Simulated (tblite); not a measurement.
**Run report: CH7GeN2 (charge −1), geometry relaxation**

- system: CH7GeN2, charge −1
- method: GFN2-xTB geometry optimisation, gas phase (tblite 0.8.0)

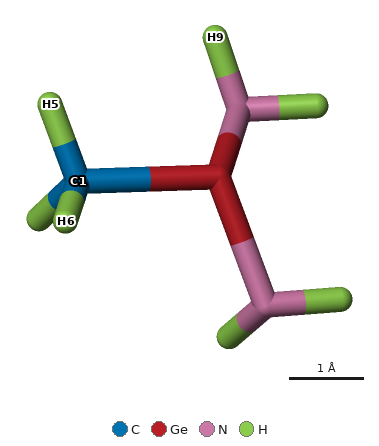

**Figure 1.** The structure as given in the input (stick view, seen at a tilt; atoms are numbered from 1 in the order of the input). Sticks mark near contacts. Bond lengths as drawn: C–Ge 1.94 Å, C–H 1.10 to 1.12 Å, Ge–N 1.85 to 1.87 Å and H–N 1.04 to 1.05 Å.

### Summary

```tsv
quantity	value
outcome	converged
total energy	−371.7051 eV
hardware	1 CPU thread, shared host
wall time	0.79 s
peak memory	0.18 GiB
```

### Input
```
{"job": {"xc": "GFN2-xTB", "basis": "xTB", "kind": "relax"}, "charge": -1, "multiplicity": 1}
C     -1.120900    -1.247000     0.150100
Ge     0.127500     0.174800     0.573700
N     -0.274600     1.691100    -0.402300
N      1.858900    -0.383400     0.154600
H     -2.159000    -0.912100     0.406800
H     -0.887500    -2.152800     0.735800
H     -1.066400    -1.472600    -0.935900
H      0.390000     2.443900    -0.100300
H     -1.229300     1.997500    -0.098300
H      2.488900     0.415600     0.360400
H      1.877800    -0.552200    -0.870500
```

The first line tells a small driver script what to run in tblite; the rest is the geometry in Å.

Command:
```bash
OMP_NUM_THREADS=1 python <driver script> task.json out
```

### The program's output
```
step      E/eV     max force
  0    -370.25358    6.716
  1    -371.01431    3.954
  2    -371.40515    1.286
  3    -371.48360    0.651
  4    -371.51245    0.654
  5    -371.53810    0.595
  6    -371.55923    0.415
  7    -371.57450    0.369
  8    -371.58512    0.295
  9    -371.59570    0.314
 10    -371.60744    0.266
 11    -371.61433    0.235
 12    -371.61838    0.212
 13    -371.62406    0.220
 14    -371.63155    0.297
 15    -371.64054    0.306
 16    -371.64955    0.224
 17    -371.65608    0.151
 18    -371.65873    0.122
 19    -371.66080    0.126
 20    -371.66311    0.109
 21    -371.66493    0.115
 22    -371.66625    0.112
 23    -371.66720    0.101
 24    -371.66813    0.077
 25    -371.66893    0.067
 26    -371.66933    0.055
 27    -371.66949    0.046
 28    -371.66961    0.041
 29    -371.66976    0.036
 30    -371.66992    0.037
 31    -371.67008    0.030
 32    -371.67026    0.041
 33    -371.67049    0.053
 34    -371.67078    0.051
 35    -371.67111    0.054
 36    -371.67148    0.067
 37    -371.67198    0.067
 38    -371.67272    0.060
 39    -371.67348    0.063
 40    -371.67384    0.050
 41    -371.67402    0.043
 42    -371.67424    0.040
 43    -371.67445    0.053
 44    -371.67479    0.059
 45    -371.67521    0.078
 46    -371.67558    0.057
 47    -371.67592    0.047
 48    -371.67621    0.062
 49    -371.67638    0.041
 50    -371.67655    0.040
 51    -371.67675    0.051
 52    -371.67727    0.069
 53    -371.67786    0.081
 54    -371.67873    0.093
 55    -371.67975    0.128
 56    -371.68058    0.053
 57    -371.67926    0.325
 58    -371.68128    0.059
 59    -371.68149    0.052
 60    -371.68204    0.134
 61    -371.68239    0.065
 62    -371.68276    0.038
 63    -371.68338    0.092
 64    -371.68371    0.040
 65    -371.68384    0.043
 66    -371.68387    0.015
 67    -371.68389    0.013
 68    -371.68391    0.022
 69    -371.68394    0.022
 70    -371.68396    0.015
 71    -371.68399    0.018
 72    -371.68404    0.020
 73    -371.68410    0.020
 74    -371.68416    0.019
 75    -371.68420    0.021
 76    -371.68420    0.035
 77    -371.68425    0.009
 78    -371.68426    0.010
 79    -371.68429    0.014
 80    -371.68431    0.012
 81    -371.68435    0.010
 82    -371.68441    0.010
 83    -371.68430    0.086
 84    -371.68445    0.022
 85    -371.68447    0.012
 86    -371.68445    0.044
 87    -371.68448    0.006
 88    -371.68449    0.004
 89    -371.68450    0.010
 90    -371.68450    0.005
 91    -371.68451    0.008
 92    -371.68451    0.010
 93    -371.68452    0.011
 94    -371.68453    0.006
 95    -371.68453    0.006
 96    -371.68454    0.005
 97    -371.68454    0.007
 98    -371.68455    0.009
 99    -371.68456    0.010
100    -371.68457    0.010
101    -371.68459    0.012
102    -371.68462    0.016
103    -371.68465    0.018
104    -371.68468    0.018
105    -371.68472    0.020
106    -371.68476    0.025
107    -371.68480    0.019
108    -371.68485    0.026
109    -371.68488    0.021
110    -371.68492    0.028
111    -371.68495    0.025
112    -371.68497    0.035
113    -371.68500    0.019
114    -371.68503    0.019
115    -371.68508    0.021
116    -371.68511    0.025
117    -371.68515    0.034
118    -371.68520    0.036
119    -371.68527    0.053
120    -371.68526    0.053
121    -371.68540    0.087
122    -371.68550    0.046
123    -371.68564    0.045
124    -371.68586    0.131
125    -371.68606    0.046
126    -371.68627    0.045
127    -371.65726    1.116
128    -371.68659    0.046
129    -371.68679    0.040
130    -371.68439    0.525
131    -371.68761    0.073
132    -371.68818    0.044
133    -371.66615    1.061
134    -371.68848    0.027
135    -371.68874    0.027
136    -371.66509    1.075
137    -371.68906    0.025
138    -371.68935    0.032
139    -371.66390    1.071
140    -371.68971    0.037
141    -371.69003    0.044
142    -371.66397    1.071
143    -371.69042    0.047
144    -371.69076    0.055
145    -371.66523    1.068
146    -371.69118    0.056
147    -371.69154    0.064
148    -371.66718    1.048
149    -371.69200    0.064
150    -371.69240    0.070
151    -371.66892    1.038
152    -371.69291    0.071
153    -371.69335    0.078
154    -371.67056    1.026
155    -371.69391    0.077
156    -371.69437    0.084
157    -371.67249    1.005
158    -371.69499    0.080
159    -371.69548    0.088
160    -371.68103    0.864
161    -371.69620    0.087
162    -371.69673    0.096
163    -371.69215    0.582
164    -371.69762    0.102
165    -371.69813    0.119
166    -371.69816    0.331
167    -371.69914    0.147
168    -371.69950    0.145
169    -371.70093    0.197
170    -371.70177    0.097
171    -371.70261    0.072
172    -371.70291    0.065
173    -371.70313    0.036
174    -371.70317    0.061
175    -371.70330    0.025
176    -371.70340    0.030
177    -371.70353    0.024
178    -371.70357    0.019
179    -371.70361    0.021
180    -371.70364    0.020
181    -371.70368    0.025
182    -371.70374    0.026
183    -371.70380    0.019
184    -371.70385    0.021
185    -371.70391    0.019
186    -371.70397    0.016
187    -371.70403    0.020
188    -371.70408    0.018
189    -371.70413    0.020
190    -371.70416    0.019
191    -371.70421    0.019
192    -371.70429    0.027
193    -371.70437    0.023
194    -371.70445    0.026
195    -371.70453    0.032
196    -371.70459    0.026
197    -371.70467    0.037
198    -371.70477    0.031
199    -371.70487    0.030
200    -371.70493    0.025
201    -371.70497    0.018
202    -371.70501    0.022
203    -371.70505    0.017
204    -371.70507    0.008
205    -371.70507    0.006
206    -371.70508    0.007
207    -371.70508    0.009
208    -371.70509    0.007
209    -371.70509    0.005
210    -371.70509    0.003
211    -371.70509    0.005
212    -371.70510    0.005
213    -371.70510    0.004
214    -371.70510    0.002
```

### Trajectory as extended XYZ (Å, eV, eV/Å), 9 of the 12 frames kept, from step=0 to step=214
```
11
Properties=species:S:1:pos:R:3:forces:R:3 step=0 energy=-370.25358
C    -1.1209   -1.2470    0.1501   -1.0780  -1.0010  -1.8050
Ge    0.1275    0.1748    0.5737    0.3420   0.7640   6.6640
N    -0.2746    1.6911   -0.4023   -0.8340   2.4770  -1.8840
N     1.8589   -0.3834    0.1546    1.1460  -0.1510  -2.0470
H    -2.1590   -0.9121    0.4068    0.7360  -0.4660  -0.3220
H    -0.8875   -2.1528    0.7358   -0.2170   0.3810  -0.4180
H    -1.0664   -1.4726   -0.9359   -0.6060  -0.5190   0.3960
H     0.3900    2.4439   -0.1003   -0.9670  -0.7480  -0.3220
H    -1.2293    1.9975   -0.0983    1.2300  -0.1420  -0.3810
H     2.4889    0.4156    0.3604   -0.4280  -0.7550  -0.5030
H     1.8778   -0.5522   -0.8705    0.6760   0.1590   0.6230
11
Properties=species:S:1:pos:R:3:forces:R:3 step=19 energy=-371.66080
C    -1.0783   -1.2177    0.1699    0.0730   0.0970   0.0330
Ge    0.1772    0.2279    1.0288   -0.0020   0.0070   0.0670
N    -0.2558    1.6195   -0.3864    0.0040  -0.0330   0.0000
N     1.8457   -0.4045    0.1582   -0.0830  -0.0130  -0.0050
H    -2.1299   -0.9630    0.3286   -0.0530   0.0770  -0.0060
H    -0.9401   -2.2048    0.6183    0.1040  -0.0170   0.0160
H    -0.9301   -1.3184   -0.9022    0.0100  -0.0180  -0.0700
H     0.3281    2.4368   -0.2167    0.0620   0.0020   0.0140
H    -1.1999    1.9570   -0.2197   -0.0700  -0.0590  -0.0050
H     2.5599    0.3186    0.2254   -0.0530   0.0040   0.0480
H     1.6286   -0.4488   -0.8300    0.0080  -0.0470  -0.0910
11
Properties=species:S:1:pos:R:3:forces:R:3 step=58 energy=-371.68128
C    -1.0529   -1.1310    0.1782   -0.0060  -0.0100   0.0040
Ge    0.2222    0.2632    1.0492    0.0140  -0.0020   0.0020
N    -0.1930    1.6366   -0.3738    0.0170   0.0550   0.0120
N     1.8319   -0.4704    0.1680   -0.0140  -0.0240   0.0110
H    -2.1052   -0.9201    0.4031    0.0050   0.0040   0.0120
H    -0.8470   -2.1347    0.5592   -0.0030  -0.0120  -0.0100
H    -0.9587   -1.1671   -0.9067    0.0050   0.0010  -0.0020
H     0.1247    2.5491   -0.0461   -0.0350  -0.0210  -0.0300
H    -1.2040    1.7223   -0.4381    0.0290  -0.0070   0.0070
H     2.5749    0.2239    0.1982   -0.0180   0.0080   0.0030
H     1.6126   -0.5692   -0.8171    0.0060   0.0080  -0.0080
11
Properties=species:S:1:pos:R:3:forces:R:3 step=77 energy=-371.68425
C    -1.0517   -1.0928    0.1902   -0.0040  -0.0060  -0.0020
Ge    0.2567    0.2764    1.0595    0.0060  -0.0020   0.0020
N    -0.1350    1.6709   -0.3515    0.0060   0.0060  -0.0010
N     1.8398   -0.5046    0.1711   -0.0040   0.0020   0.0000
H    -2.0921   -0.9032    0.4816   -0.0040   0.0010   0.0030
H    -0.8192   -2.1129    0.5049    0.0030  -0.0060   0.0020
H    -1.0156   -1.0725   -0.8995    0.0020  -0.0030  -0.0010
H    -0.0674    2.5989    0.0637   -0.0020   0.0030  -0.0040
H    -1.1105    1.5763   -0.6167    0.0060   0.0020   0.0010
H     2.5880    0.1846    0.1819   -0.0080  -0.0040   0.0010
H     1.6126   -0.6184   -0.8110   -0.0010   0.0080  -0.0010
11
Properties=species:S:1:pos:R:3:forces:R:3 step=116 energy=-371.68511
C    -1.0566   -1.0821    0.2104   -0.0070  -0.0020  -0.0060
Ge    0.2820    0.2725    1.0638    0.0090   0.0110   0.0010
N    -0.0926    1.7029   -0.3157   -0.0040   0.0030   0.0110
N     1.8260   -0.5215    0.1254    0.0110   0.0020  -0.0020
H    -2.0942   -0.8650    0.4937    0.0030  -0.0020  -0.0030
H    -0.8466   -2.1017    0.5431   -0.0030   0.0120  -0.0030
H    -1.0146   -1.0826   -0.8799   -0.0050  -0.0080   0.0000
H    -0.2296    2.5973    0.1523   -0.0120  -0.0190  -0.0120
H    -0.9847    1.4981   -0.7551    0.0130   0.0090   0.0110
H     2.6117    0.1202    0.2009   -0.0010   0.0000  -0.0020
H     1.6046   -0.5356   -0.8647   -0.0030  -0.0060   0.0060
11
Properties=species:S:1:pos:R:3:forces:R:3 step=136 energy=-371.66509
C    -1.0710   -1.0462    0.2331   -0.0160   0.0160   0.0150
Ge    0.3240    0.2664    1.0843    0.0650  -0.0170   0.0270
N    -0.0277    1.7628   -0.2142   -0.9020   0.2230  -0.3470
N     1.8290   -0.5281    0.0849   -0.0140  -0.0270  -0.0400
H    -2.0868   -0.7886    0.5597    0.0000  -0.0420  -0.0350
H    -0.8854   -2.0739    0.5535   -0.0150   0.0010   0.0060
H    -1.0741   -1.0474   -0.8604    0.0070   0.0180   0.0330
H    -0.5773    2.5098    0.2607    0.3540  -0.6840  -0.4890
H    -0.6455    1.3959   -0.9721    0.5420   0.4900   0.7880
H     2.6297    0.0960    0.1470   -0.0310   0.0050  -0.0060
H     1.5905   -0.5440   -0.9025    0.0090   0.0180   0.0490
11
Properties=species:S:1:pos:R:3:forces:R:3 step=155 energy=-371.69391
C    -1.0678   -1.0479    0.2359    0.0000   0.0050   0.0100
Ge    0.3283    0.2666    1.0842   -0.0010   0.0020  -0.0120
N    -0.0362    1.7568   -0.2246   -0.0610   0.0270  -0.0130
N     1.8268   -0.5337    0.0817   -0.0030   0.0020  -0.0070
H    -2.0905   -0.7876    0.5353   -0.0060  -0.0160  -0.0120
H    -0.8927   -2.0739    0.5683   -0.0050   0.0030   0.0040
H    -1.0452   -1.0569   -0.8566    0.0010   0.0050   0.0140
H    -0.5478    2.5006    0.2481    0.0160  -0.0500  -0.0250
H    -0.6744    1.4187   -0.9408    0.0590   0.0220   0.0440
H     2.6220    0.0970    0.1461   -0.0020  -0.0040  -0.0090
H     1.5830   -0.5371   -0.9035    0.0010   0.0030   0.0070
11
Properties=species:S:1:pos:R:3:forces:R:3 step=194 energy=-371.70445
C    -1.0840   -1.0171    0.2777    0.0070   0.0020  -0.0010
Ge    0.3742    0.2558    1.1113   -0.0220  -0.0050  -0.0030
N    -0.0052    1.8128   -0.1097   -0.0130  -0.0190  -0.0120
N     1.8106   -0.5356    0.0176    0.0000  -0.0020   0.0020
H    -2.0995   -0.7096    0.5547   -0.0010   0.0110   0.0020
H    -0.9605   -2.0433    0.6311    0.0130  -0.0060   0.0150
H    -1.0462   -1.0516   -0.8138   -0.0100   0.0110  -0.0100
H    -0.8295    2.2973    0.2386    0.0110  -0.0060   0.0030
H    -0.2868    1.4537   -1.0186    0.0120   0.0010   0.0100
H     2.6129    0.0881    0.0401   -0.0040   0.0020  -0.0040
H     1.5195   -0.5479   -0.9549    0.0060   0.0110  -0.0010
11
Properties=species:S:1:pos:R:3:forces:R:3 step=214 energy=-371.70510
C    -1.0918   -1.0143    0.2824    0.0000   0.0000   0.0000
Ge    0.3695    0.2552    1.1106    0.0010   0.0010   0.0020
N     0.0008    1.8062   -0.1162    0.0000  -0.0010   0.0000
N     1.8071   -0.5364    0.0164   -0.0010   0.0000   0.0000
H    -2.1007   -0.7341    0.6092    0.0010   0.0000   0.0000
H    -0.9342   -2.0480    0.5985    0.0000   0.0000  -0.0010
H    -1.0982   -1.0115   -0.8106    0.0000   0.0000   0.0000
H    -0.8362    2.2815    0.2129    0.0000   0.0010   0.0000
H    -0.2537    1.4453   -1.0319    0.0000  -0.0010   0.0000
H     2.6168    0.0768    0.0617   -0.0010   0.0000   0.0000
H     1.5260   -0.5181   -0.9589    0.0000   0.0000  -0.0010
```

Hardware: one thread of Arm Neoverse V1. The machine was shared with other jobs.
